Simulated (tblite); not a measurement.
# Geometry relaxation, with input and output: C6H8OSSi (part 1 of 4)

- system: C6H8OSSi
- method: GFN2-xTB geometry optimisation, gas phase (tblite 0.8.0)

It belongs to a series of runs on one base structure; here: H on C replaced by 2-thienyl.

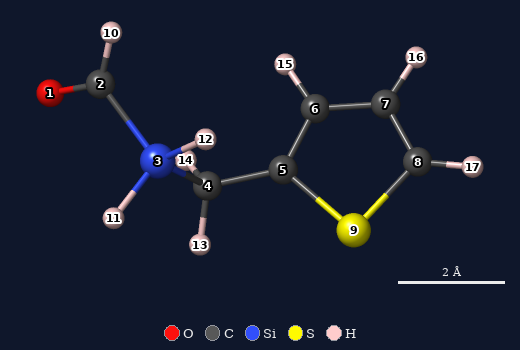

The structure as given in the input (ball-and-stick view, seen at a tilt; atoms are numbered from 1 in the order of the input). Bond lengths as drawn: C–C 1.36 to 1.48 Å, C–H 1.07 to 1.14 Å, C–O 1.21 Å, C–S 1.81 to 1.90 Å, C–Si 1.86 to 1.87 Å and H–Si 1.46 to 1.48 Å.

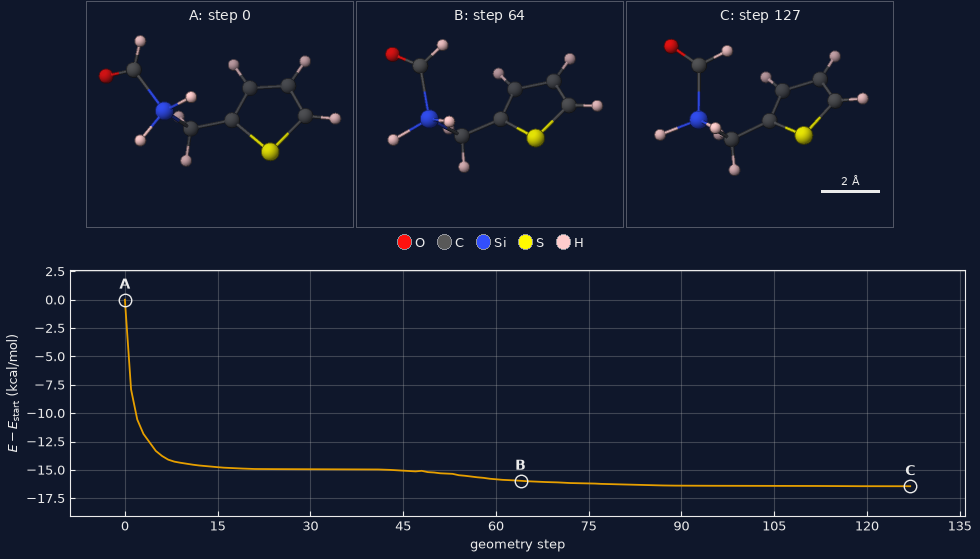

Frames of the relaxation (ball-and-stick view, seen at a tilt) above the curves, on which the letters mark them (steps are counted from 0).

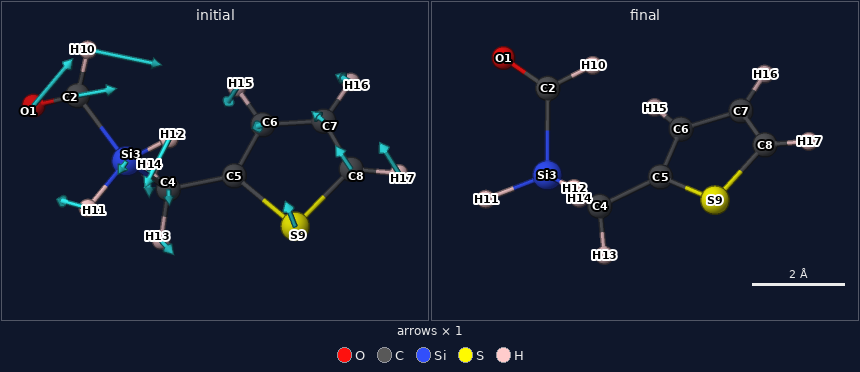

Before (left) and after (right) the relaxation, at one scale (ball-and-stick view, seen at a tilt). The teal arrows give the displacements, at true length. H10 moves most after the best rigid fit: 1.68 Å. By element the largest moves are H 1.68 Å, O 1.53 Å, C 0.92 Å, S 0.70 Å, Si 0.38 Å. Distances before and after: C5–S9 1.902 → 1.737 Å, C8–S9 1.806 → 1.723 Å, Si3–C4 1.858 → 1.920 Å, C6–C7 1.357 → 1.414 Å. Among the angles that change: O1–C2–Si3 118.9° → 124.7°, C4–C5–S9 126.6° → 120.7°, H11–Si3–H12 108.0° → 113.4°. The energy falls by 16.4 kcal/mol in 127 geometry steps. The largest force component goes from 3.1 to 0.007 eV/Å. (Atoms are counted from 1 in the order of the input.)

These pictures come from the run below.

## Input
```
{"job": {"kind": "relax", "xc": "GFN2-xTB", "basis": "xTB"}, "charge": 0, "multiplicity": 1}
O     -3.795500    -0.338600    -0.928300
C     -2.993300     0.522600    -0.631300
Si    -1.871600     0.244100     0.843500
C     -0.644800    -1.075300     0.389100
C      0.723000    -0.527900     0.249700
C      1.283400    -0.047300    -0.895900
C      2.555500     0.418100    -0.811200
C      3.156700     0.360300     0.422400
S      2.022200    -0.360800     1.628700
H     -2.938100     1.421400    -1.217000
H     -2.685600    -0.115100     2.005700
H     -1.187900     1.519700     1.142400
H     -0.658800    -1.880900     1.199300
H     -0.941900    -1.611400    -0.543100
H      0.721000    -0.028800    -1.850300
H      3.095500     0.827000    -1.670600
H      4.153000     0.684700     0.657100
```

The first line tells a small driver script what to run in tblite; the rest is the geometry in Å.

Launch command:
```bash
OMP_NUM_THREADS=1 python <driver script> task.json out
```

## What the program printed
```
step      E/eV     max force
  0    -704.05384    3.373
  1    -704.39712    1.885
  2    -704.51189    0.909
  3    -704.56678    0.757
  4    -704.59963    0.527
  5    -704.63186    0.389
  6    -704.65106    0.477
  7    -704.66518    0.371
  8    -704.67283    0.195
  9    -704.67719    0.157
 10    -704.68084    0.170
 11    -704.68455    0.179
 12    -704.68752    0.156
 13    -704.68972    0.100
 14    -704.69176    0.117
 15    -704.69398    0.154
 16    -704.69589    0.154
 17    -704.69714    0.107
 18    -704.69815    0.087
 19    -704.69927    0.084
 20    -704.70032    0.088
 21    -704.70096    0.049
 22    -704.70119    0.035
 23    -704.70129    0.033
 24    -704.70138    0.026
 25    -704.70144    0.018
 26    -704.70147    0.016
 27    -704.70150    0.016
 28    -704.70154    0.014
 29    -704.70159    0.015
 30    -704.70162    0.014
 31    -704.70165    0.012
 32    -704.70168    0.013
 33    -704.70171    0.015
 34    -704.70174    0.016
 35    -704.70179    0.017
 36    -704.70184    0.020
 37    -704.70191    0.025
 38    -704.70202    0.032
 39    -704.70217    0.040
 40    -704.70241    0.048
 41    -704.70280    0.065
 42    -704.70344    0.075
 43    -704.70445    0.090
 44    -704.70583    0.103
 45    -704.70732    0.122
 46    -704.70867    0.136
 47    -704.71010    0.117
 48    -704.70796    0.261
 49    -704.71289    0.098
 50    -704.71436    0.082
 51    -704.71734    0.221
 52    -704.71838    0.080
 53    -704.71952    0.070
 54    -704.72473    0.233
 55    -704.72688    0.139
 56    -704.72985    0.250
 57    -704.73266    0.305
 58    -704.73479    0.388
 59    -704.73817    0.157
 60    -704.74013    0.069
 61    -704.74229    0.211
 62    -704.74326    0.133
 63    -704.74459    0.069
 64    -704.74613    0.091
 65    -704.74765    0.078
 66    -704.74878    0.165
 67    -704.74988    0.134
 68    -704.75078    0.106
 69    -704.75150    0.085
 70    -704.75215    0.112
 71    -704.75350    0.117
 72    -704.75462    0.080
 73    -704.75529    0.066
 74    -704.75563    0.057
 75    -704.75603    0.066
 76    -704.75664    0.054
 77    -704.75783    0.071
 78    -704.75855    0.064
 79    -704.75930    0.077
 80    -704.75980    0.070
 81    -704.76031    0.084
 82    -704.76095    0.078
 83    -704.76139    0.213
 84    -704.76243    0.080
 85    -704.76301    0.065
 86    -704.76366    0.045
 87    -704.76391    0.039
 88    -704.76434    0.035
 89    -704.76455    0.034
 90    -704.76470    0.029
 91    -704.76483    0.032
 92    -704.76496    0.029
 93    -704.76504    0.021
 94    -704.76508    0.016
 95    -704.76510    0.015
 96    -704.76512    0.015
 97    -704.76514    0.015
 98    -704.76516    0.015
 99    -704.76518    0.015
100    -704.76521    0.014
101    -704.76525    0.013
102    -704.76529    0.017
103    -704.76534    0.017
104    -704.76538    0.020
105    -704.76542    0.021
106    -704.76547    0.024
107    -704.76552    0.023
108    -704.76558    0.023
109    -704.76563    0.014
110    -704.76568    0.015
111    -704.76574    0.021
112    -704.76584    0.029
113    -704.76601    0.036
114    -704.76624    0.034
115    -704.76645    0.032
116    -704.76657    0.030
117    -704.76663    0.014
118    -704.76666    0.036
119    -704.76670    0.022
120    -704.76672    0.021
121    -704.76675    0.012
122    -704.76677    0.016
123    -704.76679    0.016
124    -704.76680    0.016
125    -704.76682    0.014
126    -704.76684    0.011
127    -704.76686    0.009
```

## Trajectory as extended XYZ (Å, eV, eV/Å), 47 of the 128 frames kept, from step=0 to step=127
```
17
Properties=species:S:1:pos:R:3:forces:R:3 step=0 energy=-704.05384
O    -3.7955   -0.3386   -0.9283    0.0780   0.2540  -0.1240
C    -2.9933    0.5226   -0.6313   -0.7510  -1.0470  -0.0590
Si   -1.8716    0.2441    0.8435   -0.1020   1.1850   1.2330
C    -0.6448   -1.0753    0.3891    0.7540  -2.1470   0.6310
C     0.7230   -0.5279    0.2497    1.7220   0.1840   0.7980
C     1.2834   -0.0473   -0.8959   -2.7300  -0.8710  -0.4340
C     2.5555    0.4181   -0.8112    3.1430   1.1040   0.5290
C     3.1567    0.3603    0.4224   -1.6030  -0.6150  -0.0570
S     2.0222   -0.3608    1.6287   -0.7390   0.4240  -2.8230
H    -2.9381    1.4214   -1.2170    0.0160   0.8150  -0.5760
H    -2.6856   -0.1151    2.0057   -0.0430  -0.0910  -0.0770
H    -1.1879    1.5197    1.1424   -0.0680  -0.1230  -0.0750
H    -0.6588   -1.8809    1.1993    0.1090   0.9190  -0.8640
H    -0.9419   -1.6114   -0.5431    0.3110   0.4170   0.4860
H     0.7210   -0.0288   -1.8503    0.3550  -0.0780   0.7620
H     3.0955    0.8270   -1.6706   -0.2130  -0.1740   0.3640
H     4.1530    0.6847    0.6571   -0.2400  -0.1580   0.2840
17
Properties=species:S:1:pos:R:3:forces:R:3 step=3 energy=-704.56678
O    -3.8053   -0.3402   -0.9413   -0.4990  -0.4160  -0.3180
C    -3.0137    0.5025   -0.6345    0.4520   0.5780   0.1880
Si   -1.8632    0.2734    0.8849    0.0820  -0.1940  -0.1290
C    -0.6059   -1.1151    0.4137    0.1530   0.5660   0.0670
C     0.7717   -0.5365    0.2775   -0.0650  -0.1220  -0.6830
C     1.2689   -0.0499   -0.8976   -0.3290  -0.0940  -0.2700
C     2.5825    0.4309   -0.8107    0.3690   0.2500  -0.2740
C     3.1252    0.3460    0.4306   -0.2990   0.0160  -0.4950
S     1.9788   -0.3499    1.5170   -0.1210  -0.1810   0.4210
H    -2.9385    1.4441   -1.2357   -0.0510  -0.1850   0.0380
H    -2.6926   -0.1215    2.0092   -0.1070  -0.0940   0.1370
H    -1.1848    1.5258    1.1413    0.1520   0.2980   0.0450
H    -0.6507   -1.8653    1.1835    0.1800  -0.3320   0.3320
H    -0.9236   -1.5942   -0.5231    0.2780   0.1760   0.1760
H     0.7216   -0.0347   -1.8326    0.0070  -0.0860   0.2580
H     3.1016    0.8286   -1.6687    0.0440   0.0030   0.0990
H     4.1211    0.6681    0.6766   -0.2470  -0.1850   0.4090
17
Properties=species:S:1:pos:R:3:forces:R:3 step=6 energy=-704.65106
O    -3.8160   -0.3388   -0.9586    0.1740   0.2050   0.0570
C    -3.0159    0.5068   -0.6332   -0.0990  -0.2210  -0.0190
Si   -1.8550    0.2729    0.8916   -0.0950   0.1840   0.0730
C    -0.5861   -1.0951    0.4348   -0.1050  -0.2080   0.0790
C     0.7815   -0.5508    0.2424    0.0080   0.0570   0.1150
C     1.2706   -0.0479   -0.9186   -0.0100  -0.0660  -0.0940
C     2.5860    0.4421   -0.8331   -0.0400   0.0100  -0.1310
C     3.0995    0.3426    0.4090    0.0380  -0.0390   0.3110
S     1.9565   -0.3604    1.5087    0.1320  -0.0270   0.0180
H    -2.9427    1.4363   -1.2383    0.0090  -0.0150   0.0270
H    -2.7016   -0.1314    2.0193    0.0820  -0.0060  -0.0770
H    -1.1733    1.5494    1.1439   -0.0570  -0.0630  -0.0210
H    -0.6276   -1.8779    1.1990    0.2370   0.1620  -0.0150
H    -0.8938   -1.5722   -0.5005    0.0070   0.0390   0.0250
H     0.7109   -0.0443   -1.8232   -0.2520  -0.0250  -0.4040
H     3.1170    0.8368   -1.6733    0.1340   0.1130  -0.1430
H     4.0830    0.6439    0.7203   -0.1630  -0.1000   0.2010
17
Properties=species:S:1:pos:R:3:forces:R:3 step=8 energy=-704.67283
O    -3.8167   -0.3331   -0.9654   -0.0280  -0.0930   0.0310
C    -3.0167    0.5028   -0.6316    0.0860   0.0510   0.0200
Si   -1.8560    0.2819    0.8981   -0.0070   0.0150   0.0130
C    -0.5817   -1.0943    0.4480   -0.0070   0.0480  -0.0680
C     0.7855   -0.5539    0.2328   -0.0300   0.1460   0.0610
C     1.2695   -0.0507   -0.9358   -0.0460  -0.0670   0.0030
C     2.5874    0.4467   -0.8441   -0.0610  -0.0470  -0.0630
C     3.0855    0.3391    0.4089    0.0840   0.0150   0.0980
S     1.9531   -0.3672    1.5057    0.0080  -0.0330  -0.1070
H    -2.9436    1.4319   -1.2377    0.0610   0.0390   0.0390
H    -2.7011   -0.1363    2.0197    0.0660   0.0100  -0.0460
H    -1.1713    1.5571    1.1439   -0.0680  -0.0570  -0.0190
H    -0.6031   -1.8756    1.2070    0.1600   0.0800   0.0770
H    -0.8807   -1.5609   -0.4895   -0.1440  -0.0900  -0.0680
H     0.6931   -0.0503   -1.8398   -0.0410  -0.0100  -0.1580
H     3.1315    0.8469   -1.6831   -0.0160   0.0080   0.0860
H     4.0584    0.6277    0.7529   -0.0170  -0.0140   0.1000
17
Properties=species:S:1:pos:R:3:forces:R:3 step=11 energy=-704.68455
O    -3.8135   -0.3355   -0.9614    0.0540   0.0200   0.0290
C    -3.0119    0.5021   -0.6302   -0.0200  -0.0130  -0.0040
Si   -1.8570    0.2839    0.8985    0.0380  -0.0860  -0.0470
C    -0.5833   -1.0911    0.4449    0.0010   0.0010  -0.0290
C     0.7792   -0.5389    0.2312   -0.0690   0.0000  -0.1650
C     1.2642   -0.0566   -0.9471    0.0120   0.0670  -0.0340
C     2.5838    0.4418   -0.8467    0.0430   0.0000   0.0120
C     3.0839    0.3389    0.4101   -0.0260  -0.0260  -0.0620
S     1.9531   -0.3743    1.4980   -0.1040  -0.0180  -0.0220
H    -2.9365    1.4339   -1.2322    0.0310   0.0040   0.0110
H    -2.6939   -0.1374    2.0161   -0.0160  -0.0210   0.0520
H    -1.1781    1.5550    1.1421   -0.0070   0.0510   0.0060
H    -0.5750   -1.8622    1.2170    0.0480   0.0840   0.0000
H    -0.8927   -1.5669   -0.4900   -0.0480  -0.0400   0.0880
H     0.6854   -0.0541   -1.8596    0.1220  -0.0140   0.1160
H     3.1345    0.8517   -1.6773   -0.0410  -0.0190   0.0640
H     4.0508    0.6216    0.7766   -0.0190   0.0100  -0.0140
17
Properties=species:S:1:pos:R:3:forces:R:3 step=14 energy=-704.69176
O    -3.8079   -0.3371   -0.9575    0.0090   0.0220  -0.0200
C    -3.0079    0.5021   -0.6283    0.0270  -0.0010   0.0210
Si   -1.8538    0.2789    0.8974   -0.0310   0.0590   0.0610
C    -0.5831   -1.0882    0.4406   -0.0330  -0.0190   0.0050
C     0.7695   -0.5298    0.2127    0.0370  -0.0640  -0.0050
C     1.2650   -0.0520   -0.9584    0.0410   0.0450   0.0090
C     2.5848    0.4387   -0.8483    0.0380   0.0400   0.0230
C     3.0789    0.3338    0.4085   -0.0310  -0.0550   0.0870
S     1.9377   -0.3813    1.4856   -0.0560   0.0160   0.0360
H    -2.9279    1.4359   -1.2274   -0.0070  -0.0200  -0.0050
H    -2.6898   -0.1414    2.0193    0.0130  -0.0140   0.0110
H    -1.1846    1.5591    1.1414   -0.0190  -0.0100   0.0030
H    -0.5468   -1.8426    1.2259   -0.0150   0.0150   0.0160
H    -0.9070   -1.5774   -0.4796   -0.0370  -0.0860   0.0260
H     0.6918   -0.0584   -1.8662    0.0250   0.0300  -0.1100
H     3.1352    0.8551   -1.6691    0.0600   0.0350  -0.0870
H     4.0391    0.6166    0.7936   -0.0220   0.0070  -0.0690
17
Properties=species:S:1:pos:R:3:forces:R:3 step=17 energy=-704.69714
O    -3.8013   -0.3355   -0.9566   -0.0160  -0.0180  -0.0250
C    -3.0019    0.5026   -0.6243   -0.0050   0.0180   0.0010
Si   -1.8547    0.2801    0.9030   -0.0060   0.0150   0.0250
C    -0.5873   -1.0879    0.4364    0.0120   0.0010   0.0070
C     0.7646   -0.5315    0.1944    0.0030  -0.0080   0.0300
C     1.2695   -0.0421   -0.9679   -0.0250  -0.0530  -0.0470
C     2.5915    0.4424   -0.8465   -0.0450   0.0150  -0.0240
C     3.0711    0.3235    0.4153    0.0110   0.0500  -0.0290
S     1.9171   -0.3845    1.4819    0.0250   0.0200  -0.0110
H    -2.9213    1.4348   -1.2243    0.0100   0.0050  -0.0110
H    -2.6856   -0.1468    2.0251    0.0030  -0.0130   0.0210
H    -1.1919    1.5625    1.1419    0.0070   0.0130   0.0220
H    -0.5288   -1.8248    1.2356   -0.0570  -0.0310   0.0390
H    -0.9250   -1.5995   -0.4663   -0.0200  -0.0490   0.0090
H     0.7056   -0.0565   -1.8829    0.0430   0.0590  -0.0780
H     3.1424    0.8607   -1.6705    0.0400  -0.0100   0.0520
H     4.0290    0.6146    0.7957    0.0210  -0.0140   0.0180
17
Properties=species:S:1:pos:R:3:forces:R:3 step=19 energy=-704.69927
O    -3.7995   -0.3352   -0.9582    0.0190   0.0120  -0.0020
C    -3.0008    0.5033   -0.6229   -0.0410  -0.0130  -0.0130
Si   -1.8562    0.2824    0.9072    0.0210  -0.0460  -0.0370
C    -0.5891   -1.0891    0.4357   -0.0030  -0.0270   0.0220
C     0.7640   -0.5333    0.1903   -0.0530  -0.0010  -0.0530
C     1.2695   -0.0429   -0.9731   -0.0120  -0.0280  -0.0390
C     2.5907    0.4451   -0.8466   -0.0130  -0.0130  -0.0100
C     3.0691    0.3237    0.4162    0.0030   0.0630  -0.0550
S     1.9127   -0.3833    1.4813    0.0340   0.0180  -0.0480
H    -2.9186    1.4345   -1.2242    0.0150   0.0060  -0.0060
H    -2.6839   -0.1497    2.0288   -0.0060  -0.0110   0.0300
H    -1.1939    1.5642    1.1440    0.0160   0.0270   0.0300
H    -0.5293   -1.8214    1.2413   -0.0490   0.0020   0.0060
H    -0.9328   -1.6117   -0.4610    0.0170   0.0170   0.0540
H     0.7140   -0.0503   -1.8962    0.0500   0.0300   0.0260
H     3.1487    0.8620   -1.6682    0.0010  -0.0220   0.0740
H     4.0283    0.6135    0.7956    0.0010  -0.0150   0.0220
```

Time and hardware: the GFN2-xTB geometry optimisation behind this (17 atoms in its input) took 1.9 s of wall time on one thread of Arm Neoverse N1, with a peak memory of 0.18 GiB. The host was shared with other jobs.
